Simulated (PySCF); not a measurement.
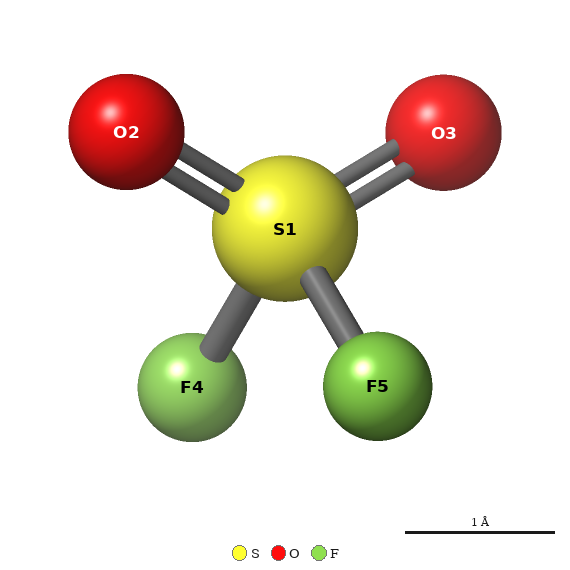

Atoms carry their numbers in the input. The computed structure is the end point of a PBE0/def2-SVP optimisation.

What are the angles O2–S1–O3, O2–S1–F4, F4–S1–F5?

```
   angle  degrees
O2–S1–O3    125.8
O2–S1–F4    107.9
F4–S1–F5     94.8
```

The run behind this (5 atoms in its input) took 17 s (wall time) on 4 threads (processor not recorded).
